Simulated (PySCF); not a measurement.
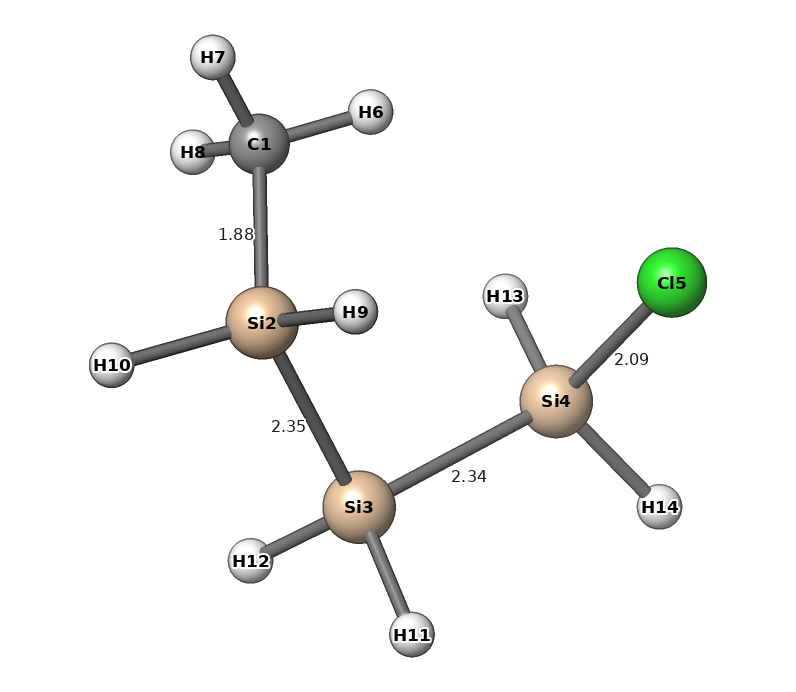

Bond lengths are marked in Å; every bond is drawn as one stick. The computed structure is the end point of a PBE0-D3(BJ)/def2-SVP optimisation. No frequency run is at hand to confirm it as a minimum.

Q: Which of the marked bonds are single, double, triple or aromatic?

A: C1–Si2 single; Si2–Si3 single; Si3–Si4 single; Si4–Cl5 single.

Q: Give the structure as SMILES.

A: C[SiH2][SiH2][SiH2]Cl

Run time: the PBE0-D3(BJ)/def2-SVP geometry optimisation behind this (14 atoms in its input) took 73 s of wall time on one thread of Arm Neoverse V1, with a peak memory of 0.52 GiB. The host was shared, so the time is rough.
